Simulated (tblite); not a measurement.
GeH₃Br₂ (charge −1): geometry relaxation (part 1 of 2)

System: GeH₃Br₂, charge −1.
Method: GFN2-xTB geometry optimisation, gas phase (tblite 0.8.0).

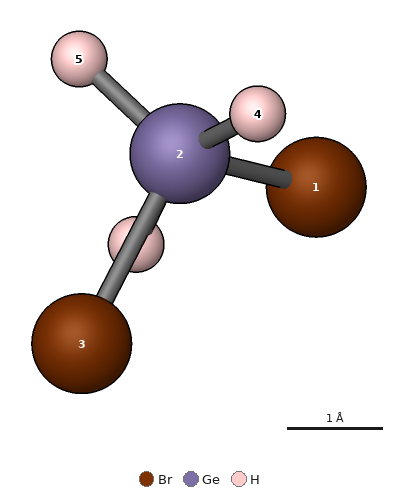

The starting structure (ball-and-stick view, seen at a tilt; atoms are numbered from 1 in the order of the input). Sticks mark near contacts.

**The input**
```
{"job": {"kind": "relax", "xc": "GFN2-xTB", "basis": "xTB"}, "charge": -1, "multiplicity": 1}
Br    -1.745100     1.280600    -0.073100
Ge    -0.024200    -0.199800     0.007600
Br     1.959000     0.940800    -0.330300
H      0.032200    -0.785300     1.420400
H     -0.188400    -1.225600    -1.092700
H      0.021700     0.938300    -1.085400
```

The first line tells a small driver script what to run in tblite; the rest is the geometry in Å.

Run on 1 CPU thread, shared host.

Launch command:
```bash
OMP_NUM_THREADS=1 python <driver script> task.json out
```

**The program's output**
```
step      E/eV     max force
  0    -321.36444    6.681
  1    -322.73202    4.597
  2    -324.39133    1.685
  3    -324.83672    1.088
  4    -324.98701    1.014
  5    -325.06764    0.923
  6    -325.14175    0.803
  7    -325.22698    0.717
  8    -325.29483    0.980
  9    -325.34567    0.920
 10    -325.37194    0.361
 11    -325.37885    0.208
 12    -325.38355    0.190
 13    -325.38647    0.263
 14    -325.39410    0.328
 15    -325.40225    0.285
 16    -325.41025    0.214
 17    -325.41671    0.246
 18    -325.42527    0.321
 19    -325.44559    0.526
 20    -325.49678    0.818
 21    -325.52799    1.023
 22    -325.52645    1.265
 23    -325.52596    1.072
 24    -325.52577    1.191
 25    -325.52570    1.117
 26    -325.52567    1.163
 27    -325.52566    1.134
 28    -325.52565    1.151
 29    -325.52565    1.139
 30    -325.52565    1.146
 31    -325.52565    1.139
 32    -325.52565    1.138
 33    -325.52566    1.132
 34    -325.52568    1.123
 35    -325.52572    1.110
 36    -325.52584    1.088
 37    -325.52615    1.052
 38    -325.52695    0.994
 39    -325.52903    0.899
 40    -325.53436    0.862
 41    -325.54746    0.816
 42    -325.57641    0.734
 43    -325.62709    0.665
 44    -325.68082    0.689
 45    -325.71162    1.118
 46    -325.77008    0.558
 47    -325.79001    0.522
 48    -325.80871    0.418
 49    -325.81785    0.307
 50    -325.82492    0.242
 51    -325.82943    0.207
 52    -325.83125    0.158
 53    -325.83233    0.102
 54    -325.83311    0.060
 55    -325.83354    0.045
 56    -325.83375    0.028
 57    -325.83381    0.017
 58    -325.83384    0.013
 59    -325.83387    0.012
 60    -325.83390    0.012
 61    -325.83391    0.008
```

**Trajectory as extended XYZ (Å, eV, eV/Å), 62 frames, from step=0 to step=61**
```
6
Properties=species:S:1:pos:R:3:forces:R:3 step=0 energy=-321.36444
Br   -1.7451    1.2806   -0.0731   -5.6630   1.0970   3.3710
Ge   -0.0242   -0.1998    0.0076    0.2470   1.3850  -2.6300
Br    1.9590    0.9408   -0.3303    5.7750  -0.1290   2.5280
H     0.0322   -0.7853    1.4204    0.0200   0.0290   0.2100
H    -0.1884   -1.2256   -1.0927   -0.0890  -0.9790   0.5470
H     0.0217    0.9383   -1.0854   -0.2900  -1.4030  -4.0270
6
Properties=species:S:1:pos:R:3:forces:R:3 step=1 energy=-322.73202
Br   -1.8260    1.2963   -0.0249   -3.8100   0.5150   2.5210
Ge   -0.0206   -0.1801   -0.0300    0.1940   1.6720  -1.9470
Br    2.0415    0.9390   -0.2942    3.9640  -0.2840   1.9650
H     0.0325   -0.7849    1.4234    0.0010   0.2450  -0.2770
H    -0.1897   -1.2396   -1.0849   -0.1010  -1.1100   0.3910
H     0.0176    0.9183   -1.1430   -0.2480  -1.0380  -2.6530
6
Properties=species:S:1:pos:R:3:forces:R:3 step=2 energy=-324.39133
Br   -1.9920    1.3192    0.0844   -1.1610  -0.2350   1.1810
Ge   -0.0122   -0.1088   -0.1144    0.0800   1.0200  -0.4970
Br    2.2140    0.9270   -0.2092    1.2510  -0.4660   1.0280
H     0.0325   -0.7747    1.4122   -0.0010   0.5190  -0.7590
H    -0.1940   -1.2870   -1.0679   -0.0620  -0.8570   0.3400
H     0.0069    0.8733   -1.2586   -0.1070   0.0200  -1.2940
6
Properties=species:S:1:pos:R:3:forces:R:3 step=3 energy=-324.83672
Br   -2.0930    1.3243    0.1602   -0.1500  -0.4730   0.6070
Ge   -0.0067   -0.0544   -0.1634    0.0160   0.3100   0.2150
Br    2.3199    0.9112   -0.1478    0.1780  -0.5010   0.6030
H     0.0325   -0.7584    1.3903    0.0090   0.6250  -0.8260
H    -0.1973   -1.3273   -1.0525   -0.0100  -0.4420   0.3770
H    -0.0003    0.8537   -1.3403   -0.0420   0.4820  -0.9750
6
Properties=species:S:1:pos:R:3:forces:R:3 step=4 energy=-324.98701
Br   -2.1541    1.3189    0.2146    0.2950  -0.5490   0.3240
Ge   -0.0033   -0.0201   -0.1869   -0.0160   0.0350   0.3280
Br    2.3841    0.8931   -0.1018   -0.3050  -0.4910   0.3820
H     0.0328   -0.7377    1.3633    0.0170   0.6600  -0.7690
H    -0.1992   -1.3569   -1.0364    0.0230  -0.1410   0.3690
H    -0.0051    0.8516   -1.4064   -0.0140   0.4850  -0.6330
6
Properties=species:S:1:pos:R:3:forces:R:3 step=5 energy=-325.06764
Br   -2.1901    1.3055    0.2572    0.5070  -0.5610   0.1620
Ge   -0.0013    0.0032   -0.1975   -0.0350  -0.0330   0.1750
Br    2.4219    0.8721   -0.0639   -0.5410  -0.4610   0.2480
H     0.0333   -0.7116    1.3316    0.0250   0.6550  -0.6500
H    -0.1999   -1.3784   -1.0187    0.0420   0.0630   0.3300
H    -0.0086    0.8582   -1.4622    0.0020   0.3360  -0.2650
6
Properties=species:S:1:pos:R:3:forces:R:3 step=6 energy=-325.14175
Br   -2.2081    1.2809    0.2965    0.6000  -0.5310   0.0500
Ge   -0.0005    0.0219   -0.2025   -0.0470  -0.0250  -0.1030
Br    2.4405    0.8436   -0.0264   -0.6470  -0.4130   0.1460
H     0.0343   -0.6743    1.2898    0.0320   0.6020  -0.4430
H    -0.1996   -1.3948   -0.9962    0.0510   0.2190   0.2620
H    -0.0114    0.8718   -1.5147    0.0120   0.1470   0.0870
6
Properties=species:S:1:pos:R:3:forces:R:3 step=7 energy=-325.22698
Br   -2.2025    1.2387    0.3347    0.5620  -0.4440  -0.0310
Ge   -0.0014    0.0371   -0.2045   -0.0520   0.0580  -0.5370
Br    2.4341    0.8021    0.0137   -0.6170  -0.3320   0.0550
H     0.0362   -0.6182    1.2327    0.0400   0.4410  -0.0310
H    -0.1976   -1.4049   -0.9655    0.0480   0.3290   0.1520
H    -0.0136    0.8944   -1.5648    0.0180  -0.0520   0.3920
6
Properties=species:S:1:pos:R:3:forces:R:3 step=8 energy=-325.29483
Br   -2.1677    1.1937    0.3517    0.3480  -0.3090  -0.0420
Ge   -0.0041    0.0413   -0.2075   -0.0390   0.2060  -0.9570
Br    2.3966    0.7639    0.0367   -0.4050  -0.2390   0.0090
H     0.0386   -0.5663    1.1891    0.0480   0.1960   0.4630
H    -0.1946   -1.4001   -0.9399    0.0330   0.3250   0.0370
H    -0.0137    0.9165   -1.5836    0.0140  -0.1800   0.4890
6
Properties=species:S:1:pos:R:3:forces:R:3 step=9 energy=-325.34567
Br   -2.1232    1.1640    0.3442    0.0390  -0.1690   0.0130
Ge   -0.0073    0.0371   -0.2184   -0.0020   0.2390  -0.8880
Br    2.3488    0.7433    0.0361   -0.0960  -0.1620   0.0160
H     0.0408   -0.5399    1.1810    0.0430   0.0790   0.5600
H    -0.1918   -1.3835   -0.9297    0.0100   0.2100  -0.0520
H    -0.0120    0.9279   -1.5667    0.0050  -0.1970   0.3510
6
Properties=species:S:1:pos:R:3:forces:R:3 step=10 energy=-325.37194
Br   -2.0957    1.1505    0.3323   -0.1780  -0.0790   0.0590
Ge   -0.0091    0.0349   -0.2380    0.0340   0.1130  -0.3410
Br    2.3182    0.7354    0.0282    0.1290  -0.1170   0.0290
H     0.0425   -0.5320    1.1951    0.0260   0.1160   0.2750
H    -0.1902   -1.3677   -0.9299   -0.0070   0.0720  -0.1150
H    -0.0105    0.9280   -1.5413   -0.0030  -0.1040   0.0950
6
Properties=species:S:1:pos:R:3:forces:R:3 step=11 energy=-325.37885
Br   -2.1005    1.1472    0.3363   -0.1530  -0.0800   0.0250
Ge   -0.0085    0.0395   -0.2496    0.0290   0.0060  -0.0630
Br    2.3220    0.7311    0.0314    0.1110  -0.1110   0.0000
H     0.0432   -0.5275    1.2001    0.0200   0.1550   0.1370
H    -0.1902   -1.3663   -0.9307   -0.0060   0.0670  -0.1260
H    -0.0107    0.9251   -1.5411   -0.0010  -0.0380   0.0260
6
Properties=species:S:1:pos:R:3:forces:R:3 step=12 energy=-325.38355
Br   -2.1103    1.1398    0.3454   -0.1060  -0.0800  -0.0300
Ge   -0.0073    0.0459   -0.2616    0.0170  -0.0920   0.1650
Br    2.3302    0.7215    0.0391    0.0730  -0.1000  -0.0480
H     0.0443   -0.5157    1.2017    0.0150   0.1710   0.0460
H    -0.1903   -1.3656   -0.9310   -0.0020   0.0800  -0.1310
H    -0.0113    0.9231   -1.5471    0.0030   0.0210  -0.0030
6
Properties=species:S:1:pos:R:3:forces:R:3 step=13 energy=-325.38647
Br   -2.1173    1.1331    0.3505   -0.0830  -0.0800  -0.0610
Ge   -0.0065    0.0484   -0.2661    0.0070  -0.1120   0.2380
Br    2.3357    0.7134    0.0431    0.0560  -0.0930  -0.0750
H     0.0453   -0.5048    1.2029    0.0130   0.1620   0.0150
H    -0.1903   -1.3638   -0.9330    0.0010   0.0800  -0.1210
H    -0.0117    0.9228   -1.5510    0.0050   0.0440   0.0040
6
Properties=species:S:1:pos:R:3:forces:R:3 step=14 energy=-325.39410
Br   -2.1352    1.1136    0.3595   -0.0420  -0.0810  -0.1230
Ge   -0.0041    0.0508   -0.2717   -0.0170  -0.0890   0.3150
Br    2.3487    0.6904    0.0494    0.0330  -0.0830  -0.1280
H     0.0483   -0.4732    1.2088    0.0060   0.1130  -0.0420
H    -0.1903   -1.3554   -0.9426    0.0080   0.0550  -0.0680
H    -0.0121    0.9229   -1.5570    0.0120   0.0840   0.0460
6
Properties=species:S:1:pos:R:3:forces:R:3 step=15 energy=-325.40225
Br   -2.1539    1.0906    0.3626   -0.0240  -0.0830  -0.1620
Ge   -0.0016    0.0495   -0.2702   -0.0390   0.0020   0.2820
Br    2.3611    0.6638    0.0496    0.0310  -0.0790  -0.1620
H     0.0519   -0.4368    1.2191   -0.0020   0.0450  -0.0800
H    -0.1902   -1.3424   -0.9577    0.0150   0.0020   0.0150
H    -0.0120    0.9243   -1.5570    0.0190   0.1120   0.1070
6
Properties=species:S:1:pos:R:3:forces:R:3 step=16 energy=-325.41025
Br   -2.1706    1.0661    0.3574   -0.0360  -0.0850  -0.1690
Ge    0.0001    0.0454   -0.2610   -0.0540   0.1280   0.1400
Br    2.3710    0.6364    0.0418    0.0530  -0.0830  -0.1690
H     0.0556   -0.4002    1.2326   -0.0070  -0.0290  -0.0880
H    -0.1897   -1.3263   -0.9760    0.0190  -0.0620   0.1180
H    -0.0111    0.9277   -1.5484    0.0250   0.1310   0.1680
6
Properties=species:S:1:pos:R:3:forces:R:3 step=17 energy=-325.41671
Br   -2.1818    1.0454    0.3461   -0.0750  -0.0830  -0.1490
Ge    0.0003    0.0424   -0.2492   -0.0540   0.2070  -0.0260
Br    2.3766    0.6140    0.0287    0.0900  -0.0910  -0.1530
H     0.0584   -0.3732    1.2444   -0.0090  -0.0810  -0.0690
H    -0.1889   -1.3128   -0.9900    0.0200  -0.1010   0.2030
H    -0.0095    0.9333   -1.5335    0.0280   0.1490   0.1940
6
Properties=species:S:1:pos:R:3:forces:R:3 step=18 energy=-325.42527
Br   -2.1963    1.0175    0.3279   -0.1340  -0.0790  -0.1180
Ge   -0.0006    0.0422   -0.2349   -0.0410   0.2400  -0.2080
Br    2.3845    0.5840    0.0084    0.1350  -0.1020  -0.1290
H     0.0618   -0.3410    1.2581   -0.0090  -0.1220  -0.0390
H    -0.1874   -1.2974   -1.0032    0.0200  -0.1180   0.2980
H    -0.0068    0.9437   -1.5098    0.0290   0.1800   0.1970
6
Properties=species:S:1:pos:R:3:forces:R:3 step=19 energy=-325.44559
Br   -2.2352    0.9490    0.2892   -0.2310  -0.0820  -0.0740
Ge   -0.0033    0.0493   -0.2102    0.0010   0.2170  -0.4790
Br    2.4079    0.5097   -0.0357    0.1820  -0.1280  -0.0950
H     0.0697   -0.2654    1.2847   -0.0040  -0.1590  -0.0020
H    -0.1835   -1.2659   -1.0240    0.0190  -0.1160   0.4610
H    -0.0004    0.9723   -1.4576    0.0330   0.2690   0.1880
6
Properties=species:S:1:pos:R:3:forces:R:3 step=20 energy=-325.49678
Br   -2.3244    0.7914    0.2136   -0.2620  -0.1340  -0.0370
Ge   -0.0084    0.0696   -0.1682    0.0840   0.1130  -0.8060
Br    2.4621    0.3383   -0.1233    0.1100  -0.1820  -0.0490
H     0.0875   -0.0910    1.3365    0.0080  -0.1460  -0.0250
H    -0.1747   -1.1984   -1.0605    0.0090  -0.1180   0.7060
H     0.0132    1.0390   -1.3517    0.0500   0.4670   0.2110
6
Properties=species:S:1:pos:R:3:forces:R:3 step=21 energy=-325.52799
Br   -2.4156    0.6357    0.1371   -0.0340  -0.1950   0.0130
Ge   -0.0136    0.0898   -0.1246    0.1360  -0.0380  -1.0130
Br    2.5185    0.1683   -0.2124   -0.1700  -0.1810   0.0470
H     0.1051    0.0815    1.3899    0.0030  -0.1150  -0.1870
H    -0.1659   -1.1311   -1.0985   -0.0030  -0.1200   0.8900
H     0.0268    1.1047   -1.2451    0.0670   0.6500   0.2510
6
Properties=species:S:1:pos:R:3:forces:R:3 step=22 energy=-325.52645
Br   -2.4089    0.6470    0.1135   -0.1060  -0.1930   0.0690
Ge   -0.0193    0.0946   -0.1114    0.1780  -0.1840  -1.2390
Br    2.5165    0.1814   -0.2348   -0.1510  -0.1900   0.0950
H     0.1024    0.0523    1.3895    0.0140  -0.0940  -0.0390
H    -0.1647   -1.1379   -1.0891   -0.0050  -0.0190   0.9240
H     0.0292    1.1116   -1.2212    0.0690   0.6800   0.1910
6
Properties=species:S:1:pos:R:3:forces:R:3 step=23 energy=-325.52596
Br   -2.4119    0.6457    0.1299   -0.0570  -0.1960   0.0330
Ge   -0.0156    0.0907   -0.1211    0.1510  -0.0950  -1.0570
Br    2.5177    0.1792   -0.2190   -0.1640  -0.1870   0.0640
H     0.1035    0.0642    1.3905    0.0060  -0.1060  -0.1570
H    -0.1658   -1.1351   -1.0953   -0.0040  -0.0850   0.9010
H     0.0273    1.1043   -1.2384    0.0680   0.6690   0.2170
6
Properties=species:S:1:pos:R:3:forces:R:3 step=24 energy=-325.52577
Br   -2.4099    0.6482    0.1201   -0.0850  -0.1950   0.0560
Ge   -0.0179    0.0929   -0.1152    0.1680  -0.1500  -1.1700
Br    2.5172    0.1822   -0.2285   -0.1580  -0.1890   0.0830
H     0.1026    0.0549    1.3899    0.0110  -0.0980  -0.0860
H    -0.1652   -1.1373   -1.0915   -0.0040  -0.0430   0.9160
H     0.0284    1.1081   -1.2284    0.0680   0.6750   0.2010
6
Properties=species:S:1:pos:R:3:forces:R:3 step=25 energy=-325.52570
Br   -2.4110    0.6474    0.1263   -0.0670  -0.1960   0.0410
Ge   -0.0165    0.0914   -0.1189    0.1570  -0.1150  -1.1000
Br    2.5175    0.1811   -0.2224   -0.1620  -0.1880   0.0710
H     0.1031    0.0599    1.3902    0.0080  -0.1030  -0.1300
H    -0.1656   -1.1362   -1.0938   -0.0040  -0.0690   0.9070
H     0.0277    1.1055   -1.2349    0.0680   0.6710   0.2110
6
Properties=species:S:1:pos:R:3:forces:R:3 step=26 energy=-325.52567
Br   -2.4103    0.6481    0.1225   -0.0780  -0.1960   0.0500
Ge   -0.0174    0.0923   -0.1166    0.1640  -0.1360  -1.1430
Br    2.5173    0.1820   -0.2261   -0.1600  -0.1890   0.0790
H     0.1028    0.0566    1.3900    0.0100  -0.1000  -0.1030
H    -0.1653   -1.1369   -1.0924   -0.0040  -0.0530   0.9130
H     0.0281    1.1070   -1.2310    0.0680   0.6740   0.2050
6
Properties=species:S:1:pos:R:3:forces:R:3 step=27 energy=-325.52566
Br   -2.4107    0.6477    0.1249   -0.0710  -0.1960   0.0450
Ge   -0.0168    0.0917   -0.1181    0.1600  -0.1230  -1.1160
Br    2.5175    0.1815   -0.2238   -0.1610  -0.1880   0.0740
H     0.1030    0.0585    1.3902    0.0080  -0.1020  -0.1200
H    -0.1655   -1.1365   -1.0933   -0.0040  -0.0630   0.9090
H     0.0278    1.1060   -1.2335    0.0680   0.6720   0.2090
6
Properties=species:S:1:pos:R:3:forces:R:3 step=28 energy=-325.52565
Br   -2.4104    0.6479    0.1235   -0.0750  -0.1960   0.0480
Ge   -0.0171    0.0921   -0.1172    0.1620  -0.1310  -1.1320
Br    2.5174    0.1818   -0.2251   -0.1600  -0.1890   0.0770
H     0.1028    0.0573    1.3901    0.0090  -0.1000  -0.1100
H    -0.1654   -1.1368   -1.0928   -0.0040  -0.0570   0.9110
H     0.0280    1.1066   -1.2320    0.0680   0.6730   0.2070
6
Properties=species:S:1:pos:R:3:forces:R:3 step=29 energy=-325.52565
Br   -2.4106    0.6478    0.1245   -0.0730  -0.1960   0.0460
Ge   -0.0169    0.0918   -0.1178    0.1610  -0.1260  -1.1210
Br    2.5174    0.1816   -0.2242   -0.1610  -0.1880   0.0750
H     0.1029    0.0582    1.3901    0.0090  -0.1010  -0.1170
H    -0.1655   -1.1366   -1.0931   -0.0040  -0.0610   0.9100
H     0.0279    1.1062   -1.2331    0.0680   0.6720   0.2080
6
Properties=species:S:1:pos:R:3:forces:R:3 step=30 energy=-325.52565
Br   -2.4105    0.6479    0.1240   -0.0740  -0.1960   0.0470
Ge   -0.0170    0.0919   -0.1175    0.1610  -0.1280  -1.1270
Br    2.5174    0.1817   -0.2246   -0.1610  -0.1880   0.0760
H     0.1029    0.0578    1.3901    0.0090  -0.1010  -0.1140
H    -0.1654   -1.1366   -1.0930   -0.0040  -0.0590   0.9110
H     0.0279    1.1064   -1.2326    0.0680   0.6730   0.2080
6
Properties=species:S:1:pos:R:3:forces:R:3 step=31 energy=-325.52565
Br   -2.4106    0.6478    0.1246   -0.0720  -0.1960   0.0460
Ge   -0.0169    0.0918   -0.1178    0.1600  -0.1250  -1.1210
Br    2.5174    0.1816   -0.2241   -0.1610  -0.1880   0.0750
H     0.1029    0.0582    1.3901    0.0090  -0.1010  -0.1180
H    -0.1655   -1.1365   -1.0932   -0.0040  -0.0610   0.9100
H     0.0279    1.1061   -1.2331    0.0680   0.6720   0.2080
6
Properties=species:S:1:pos:R:3:forces:R:3 step=32 energy=-325.52565
Br   -2.4106    0.6478    0.1246   -0.0720  -0.1960   0.0450
Ge   -0.0169    0.0918   -0.1179    0.1600  -0.1250  -1.1200
Br    2.5175    0.1816   -0.2241   -0.1610  -0.1880   0.0750
H     0.1029    0.0583    1.3901    0.0090  -0.1010  -0.1180
H    -0.1655   -1.1365   -1.0932   -0.0040  -0.0620   0.9100
H     0.0279    1.1061   -1.2332    0.0680   0.6720   0.2090
```

The GFN2-xTB geometry optimisation behind this (6 atoms in its input) took 0.65 s of wall time on one thread of Intel Xeon Platinum 8259CL. The machine was shared with other jobs, which can slow a run.
